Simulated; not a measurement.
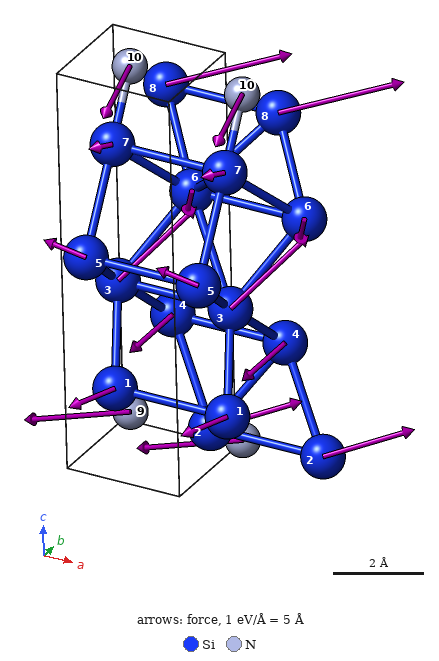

Starting geometry of solid Si4N (a generated structure, set up in P1) (coarse preliminary run) with the computed forces as purple arrows. Style: ball-and-stick. Shown: the cell of the calculation, repeated 2 × 1 × 1 with one cell outlined, from a free direction.

Theory: DFT PBE, scalar-relativistic, plane waves, PAW.

Input file:
```yaml
crystal:
  lattice:
    - [2.7567020479, 0.0, 0.0]
    - [-0.9428001524, 5.3050057484, 0.0]
    - [-1.1881991857, -1.2433294381, 9.0760007986]
  atoms:
    - { symbol: Si, position: [0.3538815072, 0.183772343, 0.2050338179] }
    - { symbol: Si, position: [0.9700706387, 0.6307085438, 0.0923806079] }
    - { symbol: Si, position: [0.2761313656, 0.4369327477, 0.4413283474] }
    - { symbol: Si, position: [0.5627851819, 0.8167728894, 0.3283005811] }
    - { symbol: Si, position: [0.2026286588, 0.0339661846, 0.5447021461] }
    - { symbol: Si, position: [0.8459448769, 0.6595852661, 0.6815594601] }
    - { symbol: Si, position: [0.3149999675, 0.3270449915, 0.8026873752] }
    - { symbol: Si, position: [0.4962774233, 0.9340995099, 0.8917812966] }
    - { symbol: "N", position: [0.0865201681, 0.9592163949, 0.0299631442] }
    - { symbol: "N", position: [0.390760212, 0.5179011291, 0.9822632236] }
basis:
  ecutwfc: 420
kpoints:
  mp_grid: { grid: [6, 4, 2] }
hamiltonian:
  xc: pbe
scf:
  occupations: { method: gaussian, width: 0.1 }
  lower_state_search: "off"
output:
  forces: true
  stress: true
  eigenvalues: true
relax:
  adjacent_minimum: "off"
  f_tol: 0.04
  max_steps: 70
  cell: { stress_tol: 0.4 }
```

Run as
```bash
dft run input.yaml --threads 1 --pin off --max-ram 2560MiB --backend cpu --events-out ev --progress --plain --runs-dir out
```

What follows when this structure is relaxed?

It isn't relaxed: the largest force vector, on Si8, is 0.59 eV/Å. The final displacements follow the starting forces only in part (cosine between the two patterns 0.33). The atom that moves furthest relative to the cell is Si4 (1.10 Å roughly along −a). Largest moves by element: Si 1.10 Å, N 0.37 Å. Cell: a 2.757 → 2.707 Å (−1.8 %), b 5.388 → 5.757 Å (+6.8 %), c 9.238 → 9.343 Å (+1.1 %), α 96.3° → 98.3°, β 97.4° → 92.5°, γ 100.1° → 99.7°. Volume +6.8 %. Some distances before and after: Si3–Si4 4.092 → 3.063 Å, Si2–Si4 2.749 → 3.600 Å, Si4–Si5 2.516 → 3.345 Å, Si6–Si7 2.648 → 3.473 Å. Among the angles between lasting bonds that change: Si2–Si4–Si5 118.0° → 158.2°, Si4–Si2–N10 156.1° → 121.5°, Si3–Si6–Si8 121.5° → 152.8°. The space group stays P1 (No. 1). After 11 accepted moves (13 points after the start) the energy has fallen by 94.4 meV per atom. The largest force component goes from 0.53 to 0.027 eV/Å. The pressure goes from 0.90 to 0.20 GPa. The line search rejected the trial step at point 9 of the run, counted from 0. The SCF was repeated once at an unchanged geometry on a basis and grid sized afresh for the cell, which shifted the energy by 2.2 meV per atom at most.

Limits of the set-up: the k-point mesh may be coarse for a cell with partly filled bands.

The PBE cell relaxation behind this (10 atoms in its input) took 3 min on one thread of Intel Xeon at 2.7 GHz, with a peak memory of 0.42 GiB. The host was shared, and the program was a development build.
